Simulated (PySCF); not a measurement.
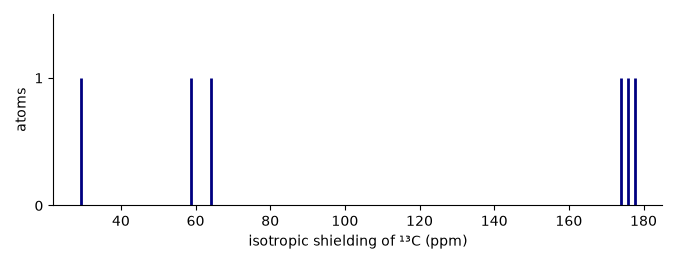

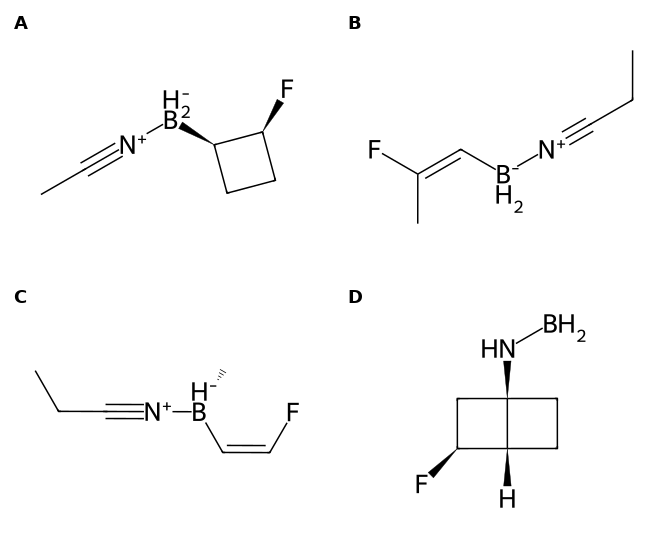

The sticks are computed shieldings of one of the molecules, for one fixed geometry (GFN2-xTB) with near-equal lines merged to their mean. Low shielding means a high chemical shift. Method: GIAO PBE0/pcSseg-1 NMR shielding, non-relativistic, gas phase (PySCF 2.14.0).

### Match the spectrum to a structure.

C, `CCC#[N+][B@H-](C)/C=C\F`. Its 6 C atoms give lines at 29.3, 58.9, 64.3, 173.9, 175.7, 177.6 ppm.

The geometry is semi-empirical. Around B such bond lengths and angles can be off by a tenth of an ångström or more and by several degrees, and values that hang on the shape move with them.

Cost: 4 timed runs behind this (PBE0/pcSseg-1 NMR shielding; inputs of 20 atoms) took 69 to 86 s of wall time each, on one thread of Arm Neoverse N1. The hosts were shared, so the times are rough.
